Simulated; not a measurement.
# Single-point calculation of FeB2

The run: single-point calculation of FeB2 (Cmcm, 6 atoms in the cell). Method and program: DFT, PBE, plane waves, PAW, no spin polarisation.

The structure was made by a generator, so it may or may not be a known phase. Figures and captions count atoms from 1; the log counts them from 0 in places.

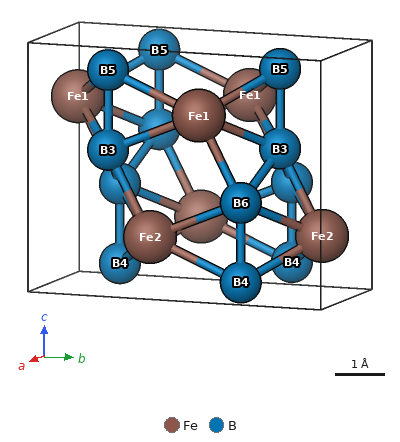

*The input geometry (ball-and-stick view of the cell 2 times as large as that of the calculation, set on its symmetry axes, seen slightly off an axis; atoms are numbered from 1 in the order of the input).*

## The input
```yaml
crystal:
  lattice:
    - [1.4527583488, -3.2673088637, 0.0]
    - [1.4527583488, 3.2673088637, 0.0]
    - [0.0, 0.0, 5.2393199721]
  atoms:
    - { symbol: Fe, position: [0.4168002145, 0.5831997855, 0.75] }
    - { symbol: Fe, position: [0.5831997855, 0.4168002145, 0.25] }
    - { symbol: B, position: [0.7265529331, 0.2734470669, 0.590233014] }
    - { symbol: B, position: [0.2734470669, 0.7265529331, 0.090233014] }
    - { symbol: B, position: [0.7265529331, 0.2734470669, 0.909766986] }
    - { symbol: B, position: [0.2734470669, 0.7265529331, 0.409766986] }
  symmetry: { detect: false }
basis:
  ecutwfc: 420
  xc_grid: 4
kpoints:
  mp_grid: { grid: [14, 14, 8] }
hamiltonian:
  xc: pbe
scf:
  occupations: { method: gaussian, width: 0.1 }
output:
  forces: true
  eigenvalues: true
  stress: true
```

Run on 1 thread of Arm Neoverse V2, 240 GiB of memory available, shared host.

Command:
```bash
dft run input.yaml --threads 1 --pin off --max-ram 2560MiB --backend cpu --events-out ev --progress --plain --runs-dir out
```

## Output
```
Engine: dft, aarch64-unknown-linux-gnu
Pseudopotentials: kind: paw
Pseudopotential: Fe, paw, valence charge 16, recommended cutoff 420 eV (normal), Fe.paw
Pseudopotential: B, paw, valence charge 3, recommended cutoff 420 eV (normal), B.paw
Functional definition: PBE
  parameter kappa = 0.804
  parameter beta = 0.06672455060314922
  exchange = pbe_x(kappa = kappa, mu = beta*pi^2/3)
  correlation = pbe_c(beta = beta)
Crystal: 6 atoms, lattice volume = 49.738 Å³
Basis set: ecut = 420 eV, 943 PW (Γ), exchange–correlation on 96×96×144 points (64 copies of the dense FFT grid, shifted against one another)
Bands: 28, of which v1, the nominal top of the filled ones, is band 22 counted from 1 (21 counted from 0)
Symmetry: 1 space group operations
k-points: 788 of 1568 (time reversal used)
Non-local potential: Fe, projectors of the file, l = 0: 3, l = 1: 2, l = 2: 3, l = 3: 1
Non-local potential: B, projectors of the file, l = 0: 2, l = 1: 2, l = 2: 1
PAW form: soft (Blöchl's): semilocal exchange-correlation on the pseudo side does not see the compensation charge
PAW one-centre angular grid: Fe, 590 points (default); XC on 64 Gauss nodes
PAW one-centre angular grid: B, 110 points (default); XC on 64 Gauss nodes
Initial density: superposition of atomic densities (neutral atoms: chi_scale 0, normalization atom), corrected by the library's trained network
Initial wavefunctions: pseudopotential atomic-orbital guess
Functional: x = pbe(κ = 0.804, μ = 0.2195149727645171), c = pbe(β = 0.06672455060314922)
SCF iter   1: F=—  HF=-9585.675218 eV  |F-HF|=—  |Δ(HF+E_count)|=         —  Δρ=1.88e-2  dr2=1.13e-1  ethr=1.77e-3  ⟨swp⟩=5.9  Hψ=92070  notcnv=0
preconditioner: auto → Kerker (q_TF=auto, 2.673 Å⁻¹)  [metal: Δε(μ)=0.005 eV  Ē_g=7.133 eV  σ=0.100 eV  W_gap=0.03  n_scr=22 (ndim 8)  ℏωp=27.9 eV  f_vac=0.000  D(μ)=2.07/eV (n_scr^D=22)]
SCF iter   2: F=—  HF=-9585.659119 eV  |F-HF|=—  |Δ(HF+E_count)|=   1.61e-2  Δρ=8.17e-3  dr2=2.57e-2  ethr=2.57e-4  ⟨swp⟩=2.0  Hψ=31809  notcnv=0  defer=629
SCF iter   3: F=—  HF=-9585.655091 eV  |F-HF|=—  |Δ(HF+E_count)|=   4.03e-3  Δρ=1.45e-3  dr2=1.13e-3  ethr=5.83e-5  ⟨swp⟩=1.5  Hψ=22949  notcnv=0  defer=629
SCF iter   4: F=—  HF=-9585.655018 eV  |F-HF|=—  |Δ(HF+E_count)|=   7.33e-5  Δρ=4.18e-4  dr2=6.48e-5  ethr=2.58e-6  ⟨swp⟩=2.1  Hψ=29561  notcnv=0  defer=629
SCF iter   5: F=—  HF=-9585.655008 eV  |F-HF|=—  |Δ(HF+E_count)|=   9.97e-6  Δρ=1.69e-4  dr2=9.54e-6  ethr=1.47e-7  ⟨swp⟩=2.4  Hψ=29426  notcnv=0  defer=629
SCF iter   6: F=—  HF=-9585.655007 eV  |F-HF|=—  |Δ(HF+E_count)|=   6.27e-7  Δρ=3.83e-5  dr2=6.95e-7  ethr=2.17e-8  ⟨swp⟩=2.1  Hψ=26294  notcnv=0  defer=629
SCF iter   7: F=-9585.655007 eV  HF=-9585.655007 eV  |F-HF|=3.76e-8  |Δ(HF+E_count)|=   1.34e-7  Δρ=1.58e-5  dr2=7.26e-8  ethr=2.27e-10  ⟨swp⟩=8.0  Hψ=93131  notcnv=0
SCF 1 converged in 7 iterations: F = -9585.655007 eV  dr2 = 7.26e-8
  greatest PAW one-centre occupation: 1.000 electrons in one spin orbital (limit 2), on the Fe atom at site 0 (counted from 0), in its partial waves of l = 0
SCF converged after 7 iterations
Free energy (F): -9585.655007 eV
Harris-Foulkes:  -9585.655007 eV  (|F-HF|=3.76e-8)
Internal energy: -9585.644767 eV  (E = F + TS)
E sigma→0 (E₀):  -9585.649887 eV
Entropy (-TS):   -0.010240 eV (-1.707 meV/atom)
Fermi energy:    13.984973 eV
--- Per-component energies (eV) ---
  E_band       = -497.977840
  E_kinetic    = 910.258966
  E_local      = -5365.569321  (includes V_loc(G=0)·N_el)
  E_nonlocal   = 470.453566
  E_hartree    = 2273.590093
  E_xc         = -369.171446
  E_vxc        = -462.734142  (∫ρ·V_xc dr)
  E_paw        = -3040.163693  (= ΣΔE_a)
  E_vpaw       = -597.582434  (= ΣTr[D̂ρ^β])
  E_aug_tail   = 0.001542  (compensation charges beyond the density's cutoff)
  E_ewald      = -4465.044476
  E_smearing   = -0.010240  (= −TS)
  E_closure    = 0.000000  (closes the sum)
  Σ components = -9585.655007   (vs F -9585.655007, Δ=0.00e0)
--- Forces (eV/Å), atoms counted from 1 ---
  atom   1  Fe    -0.00000024     0.00003928     0.00000006
  atom   2  Fe    -0.00000018    -0.00003955    -0.00000007
  atom   3  B     -0.00000011     0.00000802     0.00020682
  atom   4  B      0.00000003    -0.00000794     0.00020642
  atom   5  B     -0.00000010     0.00000797    -0.00020672
  atom   6  B      0.00000008    -0.00000801    -0.00020648
  max |Σ_I F_I| component: 5.28e-7 eV/Å
--- Stress (GPa, compression-positive) ---
       -0.000475       0.000000      -0.000000
        0.000000       0.002847      -0.000000
       -0.000000      -0.000000       0.001245
  P = ⅓ Tr σ = 0.0012 GPa (0.012 kbar)
--- Band table (eV; the first three rows and the last of 788) ---
  k-point 0: bands = ["-73.2421", "-73.2364", "-39.4914", "-39.4863", "-39.3638", "-39.3024", "-39.1252", "-39.1209", "0.3682", "4.3602", "4.4045", "9.2378", "9.6614", "9.7473", "10.8915", "11.0006", "11.7232", "11.9486", "12.0308", "12.6441", "12.7719", "14.3542", "16.1592", "16.1609", "16.7152", "17.1483", "17.1646", "21.3403"]
  k-point 1: bands = ["-73.2418", "-73.2366", "-39.4913", "-39.4867", "-39.3613", "-39.3046", "-39.1251", "-39.1210", "0.4380", "3.5225", "5.2966", "9.2730", "9.5927", "9.7881", "10.6850", "11.0704", "11.5563", "11.6065", "12.3869", "12.7980", "12.8440", "14.3618", "16.0861", "16.1538", "16.6481", "16.7027", "17.6005", "21.3062"]
  k-point 2: bands = ["-73.2412", "-73.2372", "-39.4911", "-39.4876", "-39.3543", "-39.3110", "-39.1246", "-39.1215", "0.6460", "2.7377", "6.2397", "9.3370", "9.3779", "9.9100", "10.3727", "11.0492", "11.1280", "11.3962", "12.7015", "12.8653", "13.3014", "14.4665", "15.8700", "16.0902", "16.1440", "16.4871", "18.1650", "20.6046"]
  k-point 787: bands = ["-73.2389", "-73.2389", "-39.4986", "-39.4986", "-39.3312", "-39.3312", "-39.1243", "-39.1243", "2.6925", "2.6925", "7.3794", "7.3794", "8.4055", "8.4055", "10.8821", "10.8821", "11.9539", "11.9539", "12.3845", "12.3845", "12.7649", "12.7649", "14.2574", "14.2574", "15.4543", "15.4543", "20.1788", "20.1788"]
```

## Key numbers

```json
{"quantity": "outcome", "value": "converged"}
{"quantity": "space group (tolerance 0.01 Å)", "value": "Cmcm (63)"}
{"quantity": "electrons treated", "value": "44"}
{"quantity": "free energy", "value": "−9585.6550 eV"}
{"quantity": "Fermi energy", "value": "13.985 eV"}
{"quantity": "gap on the k-point mesh", "value": "none (metallic)"}
{"quantity": "pressure", "value": "0.00 GPa"}
{"quantity": "largest force (length of the vector)", "value": "under 0.001 eV/Å"}
{"quantity": "wall time", "value": "91 s"}
{"quantity": "peak memory", "value": "1.1 GiB"}
```

Settings chosen away from the usual ones: crystal.symmetry set to {"detect": false}; basis.xc_grid set to 4. The run has no spin polarisation, so a magnetic state may lie lower.
